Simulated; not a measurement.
Single-point calculation of LaScN₂

LaScN₂ (P3m1, 4 atoms in the cell), computed with DFT, HSE06, plane waves, PAW, no spin polarisation (unnamed code).

The structure was built on a prototype by a generator; it need not be a known phase. The geometry comes from this level: r2SCAN. Figures and captions count atoms from 1; the log counts them from 0 in places.

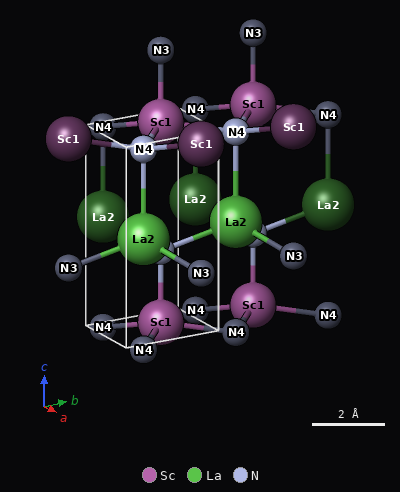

Fig. 1: The structure (ball-and-stick view of the cell of the calculation, repeated 1 × 2 × 1, seen slightly off an axis; neighbours outside the cell are drawn fainter; atoms are numbered from 1 in the order of the input).

Results in brief:

- outcome: converged
- space group (tolerance 0.01 Å): P3m1 (156)
- electrons treated: 32
- free energy: −9164.0107 eV
- Fermi energy: 8.253 eV
- gap on the k-point mesh: 3.01 eV
- pressure: −0.87 GPa
- largest force (length of the vector): 0.148 eV/Å
- hardware: 4 threads of Arm Neoverse N1, 16 GiB of memory available, shared host
- wall time: 2.6 min (CPU time 9.5 min)
- peak memory: 2.2 GiB

Notes:

The program warns: the exchange loop's threshold is looser than advised for the stress; the SCF threshold is looser than advised for the printed stress.

Input file:
```yaml
crystal:
  lattice:
    - [3.8198637343, 0.0, 0.0]
    - [-1.9099318672, 3.3080990329, 0.0]
    - [0.0, 0.0, 5.7195678437]
  atoms:
    - { symbol: Sc, position: [0.3333333333, 0.6666666667, -0.0038927458] }
    - { symbol: La, position: [0.6666666667, 0.3333333333, 0.4764946961] }
    - { symbol: "N", position: [0.3333333333, 0.6666666667, 0.3522729652] }
    - { symbol: "N", position: [0.6666666667, 0.3333333333, 0.9251250845] }
kpoints:
  mp_grid: { grid: [6, 6, 4] }
  band_path:
    path:
      - [0.0, 0.0, 0.0]
      - [0.5, 0.0, 0.0]
      - [0.3333333333, 0.3333333333, 0.0]
      - [0.0, 0.0, 0.5]
      - [0.5, 0.0, 0.5]
      - [0.3333333333, 0.3333333333, 0.5]
      - [0.0, 0.5, 0.0]
    npoints: 1
hamiltonian:
  xc: hse06
scf:
  occupations: { method: fixed }
  n_extra_bands: 5
output:
  forces: true
  stress: true
  eigenvalues: true
```

Command:
```bash
dft run input.yaml --threads 4 --pin off --max-ram 3686MiB --backend cpu --events-out ev --progress --plain --runs-dir out
```

Output:
```
Warning: output.stress: scf.convergence.dr2_threshold = 1e-7 eV (the SCF's general default) is looser than the 4e-10 eV advised for a printed stress (1e-10 eV for each atom of the cell: 4). What an SCF threshold leaves in a stress goes as its square root, and in the free energy as the threshold itself, and one threshold admits the most on a small cell: of the crystals measured, under no hybrid functional and no lock of the moments, on runs that ended without the residual-converged pass, on stresses that held no estimate of that error, the worst erred by over 100 MPa in a component at 1e-7 eV an atom and by under 5 at 1e-10. Set scf.convergence.dr2_threshold to 4e-10 eV or tighter. The threshold is an SCF's pass mark: one that does not reach it within its budget of iterations ends unconverged, or closes short of it on a stop that the run arms, and scf.convergence.dr2_threshold's page says what that costs each kind of run
Warning: output.stress: scf.exx.energy_threshold = 1e-6 eV is looser than the 4e-8 eV advised for a stress under a hybrid functional (1e-8 eV for each atom of the cell: 4). Every SCF of the exchange loop can meet its threshold on dr2 while the loop round them stops early: no threshold on dr2 bounds what that leaves in the stress. Set scf.exx.energy_threshold to 4e-8 eV or tighter. The threshold is the loop's pass mark: a loop that does not reach it within its budget of cycles ends unconverged, and scf.exx.energy_threshold's page has the law
scf.n_extra_bands = 5 over 16 filled bands (N_el = 32.0): the run solves 21 bands
Engine: dft, aarch64-unknown-linux-gnu
Pseudopotentials: kind: paw
Pseudopotential: Sc, paw, valence charge 11, recommended cutoff 420 eV (normal), Sc.paw
Pseudopotential: La, paw, valence charge 11, recommended cutoff 420 eV (normal), La.paw
Pseudopotential: N, paw, valence charge 5, recommended cutoff 420 eV (normal), N.paw
Functional definition: HSE06
  parameter a = 0.25
  parameter omega = 0.11/bohr
  exchange = pbe_x - a*pbe_x_sr(omega) + a*exact_x_sr(omega)
  correlation = pbe_c
davidson cushion auto → on  (no smearing: the cushion is to keep the highest requested band from converging to the state above it; pin scf.eigensolver.cushion to override)
Crystal: 4 atoms, lattice volume = 72.275 Å³
Basis set: ecut = 420 eV, 1423 PW (Γ), exchange–correlation on 54×54×80 points (8 copies of the dense FFT grid, shifted against one another)
Bands: 21, of which v1, the nominal top of the filled ones, is band 16 counted from 1 (15 counted from 0)
Symmetry: 6 space group operations
Space group: P3m1 (ITA 156), of the structure as read, at distance tolerance 4.2e-5 Å
k-points: 24 of 144 (time reversal used)
Non-local potential: Sc, projectors of the file, l = 0: 3, l = 1: 2, l = 2: 3, l = 3: 1
Non-local potential: La, projectors of the file, l = 0: 3, l = 1: 2, l = 2: 2, l = 3: 3
Non-local potential: N, projectors of the file, l = 0: 2, l = 1: 2, l = 2: 1
PAW form: soft (Blöchl's): semilocal exchange-correlation on the pseudo side does not see the compensation charge
PAW frozen core: Sc, regenerated for the run's functional, and the local potential with it (the file was generated under x = pbe(κ = 0.804, μ = 0.2195149727645171), c = pbe(β = 0.06672455060314922))
PAW frozen core: La, regenerated for the run's functional, and the local potential with it (the file was generated under x = pbe(κ = 0.804, μ = 0.2195149727645171), c = pbe(β = 0.06672455060314922))
PAW frozen core: N, regenerated for the run's functional, and the local potential with it (the file was generated under x = pbe(κ = 0.804, μ = 0.2195149727645171), c = pbe(β = 0.06672455060314922))
PAW one-centre angular grid: Sc, 590 points (default); XC on 64 Gauss nodes
PAW one-centre angular grid: La, 590 points (default); XC on 64 Gauss nodes
PAW one-centre angular grid: N, 110 points (default); XC on 64 Gauss nodes
Initial density: superposition of atomic densities (neutral atoms: chi_scale 0, normalization atom), corrected by the library's trained network
Initial wavefunctions: pseudopotential atomic-orbital guess
Functional: x = pbe(κ = 0.804, μ = 0.2195149727645171), c = pbe(β = 0.06672455060314922), warm-up for x = pbe(κ = 0.804, μ = 0.2195149727645171) + 0.25 (exact − pbe) at short range (hse, ω = 0.20786987370883472 Å⁻¹), c = pbe(β = 0.06672455060314922); HSE06 as pw.x's `hse` composes it (authors' and Libxc's form: `xc: wpbeh`)
SCF iter   1: F=—  HF=-9159.427843 eV  |F-HF|=—  |Δ(HF+E_count)|=         —  Δρ=2.89e-3  dr2=9.90e-3  ethr=1.77e-3  ⟨swp⟩=5.6  Hψ=2584  notcnv=0
preconditioner: auto → none  [insulator: Δε(μ)=2.027 eV  Ē_g=10.277 eV  n_scr=22 (ndim 8)  ℏωp=20.5 eV  f_vac=0.004]
SCF iter   2: F=—  HF=-9159.430608 eV  |F-HF|=—  |Δ(HF+E_count)|=   2.77e-3  Δρ=3.88e-3  dr2=1.41e-2  ethr=3.09e-5  ⟨swp⟩=6.4  Hψ=2000  notcnv=0
iter 3 solved again at ethr=2.60e-6 eV; its pass at ethr=3.09e-5 eV (dr2=8.33e-4 eV) is discarded
SCF iter   3: F=—  HF=-9159.428345 eV  |F-HF|=—  |Δ(HF+E_count)|=   2.26e-3  Δρ=1.04e-3  dr2=8.53e-4  ethr=2.60e-6  ⟨swp⟩=4.6  Hψ=2796  notcnv=0  defer=9
SCF iter   4: F=-9159.428326 eV  HF=-9159.428462 eV  |F-HF|=1.37e-4  |Δ(HF+E_count)|=   1.18e-4  Δρ=4.52e-4  dr2=2.21e-4  ethr=2.60e-6  ⟨swp⟩=5.8  Hψ=1672  notcnv=0
SCF 1 stopped early in 4 iterations: F = -9159.428326 eV  dr2 = 2.21e-4
  greatest PAW one-centre occupation: 0.998 electrons in one spin orbital (limit 2), on the Sc atom at site 0 (counted from 0), in its partial waves of l = 0
Initial density: handed on by an earlier stage of this run
Initial wavefunctions: those handed on with the density
Functional: x = pbe(κ = 0.804, μ = 0.2195149727645171) + 0.25 (exact − pbe) at short range (hse, ω = 0.20786987370883472 Å⁻¹), c = pbe(β = 0.06672455060314922); HSE06 as pw.x's `hse` composes it (authors' and Libxc's form: `xc: wpbeh`)
Exchange kernel: α = 0.2500, screened, ω = 0.2079 Å⁻¹, Wigner–Seitz truncation, v(0) = 1046.5364 eV·Å³, q-mesh 6×6×4, nearest image of the exchange supercell L = 22.88 Å, pair-density grid 18×18×27, without the augmentation charges, whose exchange is taken in its separable form by FFT convolution over the k-point mesh (sized by the pseudopotential files, 24×24×40 at the most), smooth part of the exact exchange by density-matrix convolution
Frozen-core exchange: fock
SCF iter   1: F=—  HF=-9164.042188 eV  |F-HF|=—  |Δ(HF+E_count)|=         —  Δρ=1.21e-2  dr2=1.88e-1  ethr=6.91e-6  ⟨swp⟩=13.5  Hψ=3511  notcnv=0
preconditioner: auto → none  [insulator: Δε(μ)=3.095 eV  Ē_g=12.583 eV  n_scr=22 (ndim 8)  ℏωp=20.5 eV  f_vac=0.003]
SCF iter   2: F=—  HF=-9164.002530 eV  |F-HF|=—  |Δ(HF+E_count)|=   3.97e-2  Δρ=1.08e-2  dr2=9.34e-2  ethr=6.91e-6  ⟨swp⟩=8.6  Hψ=2909  notcnv=0
SCF iter   3: F=—  HF=-9163.983610 eV  |F-HF|=—  |Δ(HF+E_count)|=   1.89e-2  Δρ=2.27e-3  dr2=6.23e-3  ethr=6.91e-6  ⟨swp⟩=5.8  Hψ=2228  notcnv=0
SCF iter   4: F=—  HF=-9164.012583 eV  |F-HF|=—  |Δ(HF+E_count)|=   2.90e-2  Δρ=2.27e-3  dr2=6.16e-3  ethr=6.91e-6  ⟨swp⟩=6.7  Hψ=2156  notcnv=0  defer=14
SCF iter   5: F=—  HF=-9164.010818 eV  |F-HF|=—  |Δ(HF+E_count)|=   1.76e-3  Δρ=5.75e-4  dr2=3.05e-4  ethr=6.91e-6  ⟨swp⟩=5.4  Hψ=1779  notcnv=0
SCF iter   6: F=—  HF=-9164.010781 eV  |F-HF|=—  |Δ(HF+E_count)|=   3.70e-5  Δρ=3.21e-4  dr2=1.34e-4  ethr=7.53e-7  ⟨swp⟩=4.3  Hψ=1580  notcnv=0
SCF iter   7: F=—  HF=-9164.011390 eV  |F-HF|=—  |Δ(HF+E_count)|=   6.09e-4  Δρ=2.59e-4  dr2=7.32e-5  ethr=2.66e-7  ⟨swp⟩=7.0  Hψ=2143  notcnv=0  defer=24
SCF iter   8: F=-9164.011365 eV  HF=-9164.011371 eV  |F-HF|=5.25e-6  |Δ(HF+E_count)|=   1.97e-5  Δρ=7.18e-5  dr2=6.07e-6  ethr=2.25e-7  ⟨swp⟩=5.3  Hψ=1435  notcnv=0  defer=5
SCF 2 stopped early in 8 iterations: F = -9164.011365 eV  dr2 = 6.07e-6
  Residual-converged pass: ⟨swp⟩=4.3  Hψ=1779  notcnv=0  max |occ|·‖R‖ = 6.6e-6 eV (tolerance 6.7e-6 eV)  dr2=5.19e-6  dr2_onsite=3.39e-7  max |Δocc| = 0.0e0
hybrid outer 1: dexx = +3.396e-2 eV, tail = 7.60e-5 eV
Exchange kernel: α = 0.2500, screened, ω = 0.2079 Å⁻¹, Wigner–Seitz truncation, v(0) = 1046.5364 eV·Å³, q-mesh 6×6×4, nearest image of the exchange supercell L = 22.88 Å, pair-density grid 18×18×27, without the augmentation charges, whose exchange is taken in its separable form by FFT convolution over the k-point mesh (sized by the pseudopotential files, 24×24×40 at the most), smooth part of the exact exchange by density-matrix convolution
Frozen-core exchange: fock
SCF iter   1: F=—  HF=-9164.010741 eV  |F-HF|=—  |Δ(HF+E_count)|=         —  Δρ=8.22e-5  dr2=9.46e-6  ethr=1.19e-6  ⟨swp⟩=8.2  Hψ=1626  notcnv=0
preconditioner: auto → none  [insulator: Δε(μ)=3.006 eV  Ē_g=12.344 eV  n_scr=22 (ndim 8)  ℏωp=20.5 eV  f_vac=0.007]
SCF iter   2: F=—  HF=-9164.010739 eV  |F-HF|=—  |Δ(HF+E_count)|=   2.31e-6  Δρ=3.49e-5  dr2=9.80e-7  ethr=2.80e-8  ⟨swp⟩=5.3  Hψ=1722  notcnv=0  defer=36
SCF iter   3: F=—  HF=-9164.010741 eV  |F-HF|=—  |Δ(HF+E_count)|=   1.60e-6  Δρ=2.01e-5  dr2=1.67e-7  ethr=2.56e-9  ⟨swp⟩=6.2  Hψ=1843  notcnv=0  defer=68
SCF iter   4: F=—  HF=-9164.010741 eV  |F-HF|=—  |Δ(HF+E_count)|=   1.95e-8  Δρ=8.51e-6  dr2=3.43e-8  ethr=4.80e-10  ⟨swp⟩=4.6  Hψ=1331  notcnv=0  defer=33
SCF iter   5: F=—  HF=-9164.010741 eV  |F-HF|=—  |Δ(HF+E_count)|=   9.83e-8  Δρ=5.60e-6  dr2=2.77e-8  ethr=7.29e-11  ⟨swp⟩=6.6  Hψ=1942  notcnv=0  defer=66
SCF iter   6: F=-9164.010741 eV  HF=-9164.010741 eV  |F-HF|=2.36e-10  |Δ(HF+E_count)|=   6.83e-9  Δρ=5.99e-7  dr2=5.34e-10  ethr=7.29e-11  ⟨swp⟩=5.6  Hψ=1579  notcnv=0  defer=16
SCF 3 converged in 6 iterations: F = -9164.010741 eV  dr2 = 5.34e-10
  Residual-converged pass: ⟨swp⟩=3.9  Hψ=1486  notcnv=0  max |occ|·‖R‖ = 6.1e-7 eV (tolerance 6.3e-7 eV)  dr2=5.16e-10  dr2_onsite=9.72e-12  max |Δocc| = 0.0e0
```

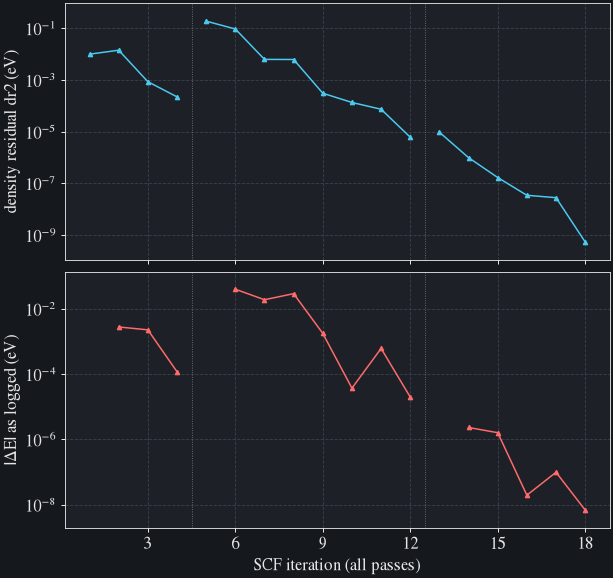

Fig. 2: Convergence of the self-consistent field: density residual dr2 and size of the energy change against the SCF iteration. The run starts with a semilocal functional; after that each stretch between dotted lines is one SCF of the hybrid functional between two exact rebuilds of the exchange operator by the outer loop. Early passes are stopped at a loose threshold. The passes take 4, 8 and 6 iterations.

```
hybrid outer 2: dexx = +2.263e-6 eV, tail = 2.31e-8 eV, Δε = 5.95e-3 eV (about 1.21e-4 eV left of the loop's levels), ΔF = 7.42e-3 eV/Å (tail 6.97e-4)
the search or the solves at the SCF's close seem to have found levels that the self-consistency loop had missed (the run counts 4). By its estimate they hold under 1e-12 electrons; where the run keeps them, the occupations were computed again with them
NSCF: frozen V_eff on 7 k-points
hybrid SCF converged: 2 outer / 14 inner (+4 warm-up), last move |dexx| = 2.26e-6 eV, tail = 2.31e-8 eV
Stability not checked: this state was not tested for a lower state beside it, because the functional holds exact exchange (a hybrid, or Hartree-Fock), whose exchange loop this test does not read (fock_operator; see scf.lower_state_search)
Free energy (F): -9164.010741 eV
Frozen-core exchange: fock
Harris-Foulkes:  -9164.010741 eV  (|F-HF|=2.36e-10)
Internal energy: -9164.010741 eV  (E = F + TS)
E sigma→0 (E₀):  -9164.010741 eV
Fermi energy:    8.252962 eV
--- Per-component energies (eV) ---
  E_band       = -234.116754
  E_kinetic    = 716.347171
  E_local      = -1665.494596  (includes V_loc(G=0)·N_el)
  E_nonlocal   = 261.687823
  E_hartree    = 577.247161
  E_xc         = -296.153178
  E_vxc        = -346.726496  (∫ρ·V_xc dr)
  E_exx        = -82.489034  (= α·E_x^exact, valence–valence)
  E_paw        = -6616.523957  (= ΣΔE_a)
  E_vpaw       = -189.446858  (= ΣTr[D̂ρ^β])
  E_aug_tail   = 0.000192  (compensation charges beyond the density's cutoff)
  E_ewald      = -2058.255378
  E_core_change = -0.376945  (= ΣΔE_core)
  E_smearing   = -0.000000  (= −TS)
  E_closure    = -0.000000  (closes the sum)
  Σ components = -9164.010741   (vs F -9164.010741, Δ=0.00e0)
--- Forces (eV/Å), atoms counted from 1 ---
  atom   1  Sc    -0.00000000    -0.00000000     0.14846218
  atom   2  La    -0.00000000    -0.00000000    -0.08493596
  atom   3  N     -0.00000000    -0.00000000     0.04608018
  atom   4  N      0.00000000     0.00000000    -0.10937035
  max |Σ_I F_I| component: 2.36e-4 eV/Å
--- Stress (GPa, compression-positive) ---
       -0.787593       0.000000      -0.000000
        0.000000      -0.787593       0.000000
       -0.000000       0.000000      -1.048304
  P = ⅓ Tr σ = -0.8745 GPa (-8.745 kbar)
--- Band table (eV; the first three rows and the last of 24) ---
  k-point 0: bands = ["-43.2537", "-24.2709", "-20.4788", "-20.2416", "-20.2416", "-7.6830", "-6.6344", "-6.6344", "-4.8978", "-3.8741", "6.0222", "6.0222", "6.2926", "7.0586", "7.0586", "7.8129", "11.2600", "13.0491", "13.0491", "13.9187", "14.4437"]
  k-point 1: bands = ["-43.2537", "-24.2728", "-20.4732", "-20.2416", "-20.2416", "-7.8307", "-6.6341", "-6.6341", "-4.7089", "-3.7615", "5.9658", "6.0248", "6.0248", "6.9966", "6.9966", "7.2643", "11.8160", "13.3805", "13.3805", "13.8486", "14.7485"]
  k-point 2: bands = ["-43.2537", "-24.2747", "-20.4675", "-20.2415", "-20.2415", "-7.9606", "-6.6339", "-6.6339", "-4.5610", "-3.6167", "5.6411", "6.0296", "6.0296", "6.8193", "6.9340", "6.9340", "12.4045", "13.5166", "13.9668", "13.9668", "14.6889"]
  k-point 23: bands = ["-43.2456", "-24.0664", "-20.4646", "-20.3459", "-20.3051", "-9.1076", "-7.5505", "-7.2061", "-3.5894", "-2.5394", "6.0644", "6.3734", "6.3877", "7.2998", "7.7755", "7.9209", "12.0549", "12.4779", "13.6539", "13.8272", "14.7478"]
```

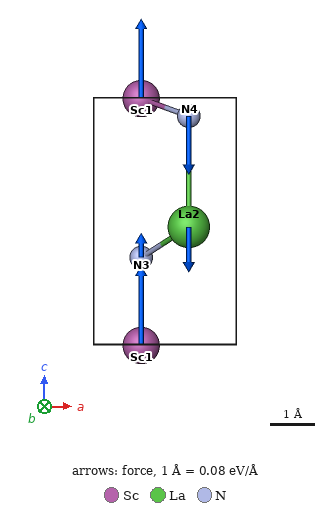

Fig. 3: Forces on the atoms as blue arrows (ball-and-stick view of the cell of the calculation, along the b axis; atoms are numbered from 1 in the order of the input). The largest act on Sc1 (0.15 eV/Å); N4 (0.11 eV/Å); La2 (0.08 eV/Å); N3 (0.05 eV/Å). The geometry is not a stationary point of this energy.

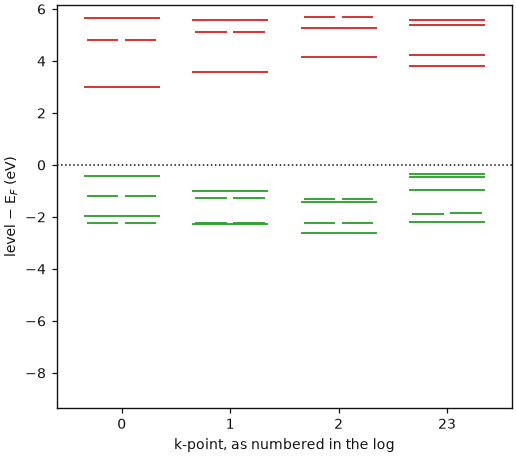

Fig. 4: Kohn–Sham levels near the Fermi level (dotted) at the few k-points that the log prints; levels within 0.02 eV of each other stand side by side. Among these points the highest filled and lowest empty levels are 3.34 eV apart; the gap on the full mesh, 3.01 eV, has an edge at a point that isn't printed.
